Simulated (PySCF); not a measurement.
C₈H₁₆N₂

```xyz
26

C     2.5442    1.3451    0.1152
C     1.6966    0.1069    0.3728
C     1.1276   -0.4610   -0.9337
N     0.2547   -1.6029   -0.7398
C     0.9135   -2.8893   -0.6831
N    -0.9196   -1.6051   -0.1186
C    -1.7024   -0.6584    0.1967
C    -1.6488    0.8179    0.1013
C    -2.1275    1.6154    1.2912
C    -2.9529    1.5704    0.0484
H     1.9485    2.1266   -0.3526
H     2.9463    1.7343    1.0475
H     3.3754    1.1082   -0.5460
H     2.3040   -0.6587    0.8603
H     0.8736    0.3543    1.0462
H     1.9483   -0.7941   -1.5749
H     0.5836    0.3137   -1.4803
H     1.6587   -2.9411    0.1187
H     1.4070   -3.0897   -1.6358
H     0.1551   -3.6470   -0.5053
H    -2.6153   -1.0240    0.6588
H    -0.8360    1.2544   -0.4596
H    -1.6057    2.5288    1.5354
H    -2.4765    1.0683    2.1544
H    -3.0067    2.4539   -0.5702
H    -3.8668    0.9956    0.0660
```

Geometry: GFN2-xTB.

These are results of PBE0/pcSseg-1, SCF density, gas phase, non-relativistic in PySCF, not measurements.

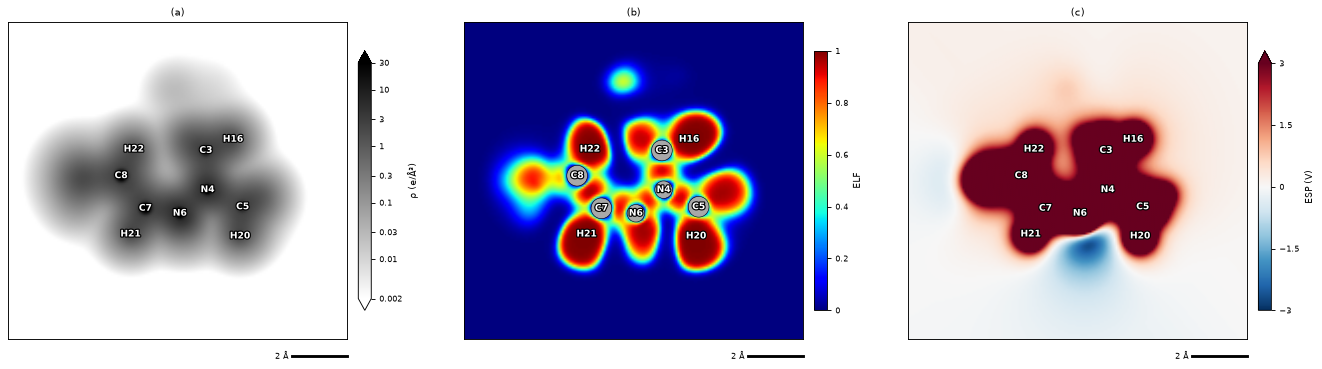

Figure 1. (a) total electron density; (b) electron localisation function; (c) molecular electrostatic potential on the plane of atoms N6, C7 and C8. Grey discs cover the atomic cores in the ELF map.

Read the bonding off the picture.

- The section cuts through C, N and H sites.
- C–N (1.27 Å): the density is about 2.7 e/Å³ at the midpoint; the ELF peaks at about 0.90 between the atoms: a multiple bond.
- N–N (1.33 Å): ρ is about 2.5 e/Å³ halfway; the ELF peaks at about 0.90 between the atoms; localised, covalent bonding.
- C–C (1.48 Å): the density is about 1.7 e/Å³ at the midpoint; the ELF peaks at about 0.95 between the atoms, as expected for a covalent bond.
- C–H (1.09 Å): ρ is about 2 e/Å³ halfway; the ELF climbs to about 1 towards the hydrogen, as it does in any bond to H (a covalent bond by its length).
- C–N (1.45 Å): ρ at the midpoint is about 2 e/Å³; the ELF peaks at about 0.95 between the atoms, as expected for a shared electron pair.
- The ELF also peaks beside N6, away from the bonds: lone-pair regions.
- In this plane, outside the dense part of the molecule, the potential is most negative (−2.7 V) near N6.

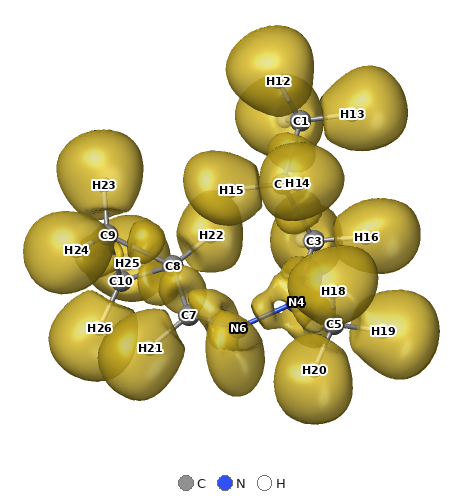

Figure 2. Isosurface of the ELF at 0.75 (yellow), seen at a tilt. Only the valence region is drawn (cores and ρ < 0.01 e/Å³ removed).

Describe the localisation domains.

The surface consists of six regions between bonded C–C atoms (shared pairs), 16 regions around hydrogen nuclei and two regions on N in which the atom's valence shell and bonds are merged.

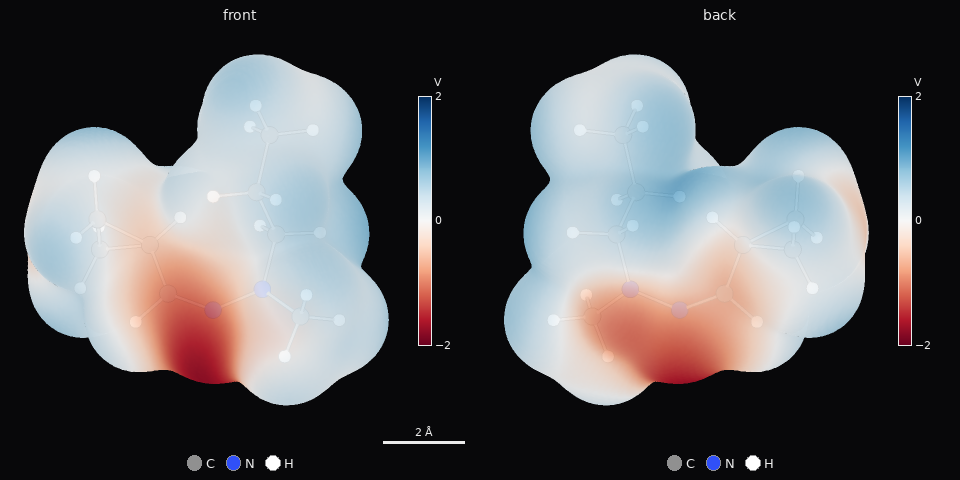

Figure 3. The electrostatic potential painted on the density surface at 0.002 e/bohr³, seen from the front and from behind; the colour scale runs from red (negative) to blue (positive).

Describe the electrostatic potential map.

The most negative region (about −1.7 V) lies over N6, the most positive (about +0.9 V) over H17 and H22. N6 is a likely acceptor of a hydrogen bond.

How polar is the molecule by this calculation?

Its dipole moment is 2.02 D.

Cost: the PBE0/pcSseg-1 NMR shielding run behind this (26 atoms in its input) took 4 min of wall time on one thread (processor not recorded).
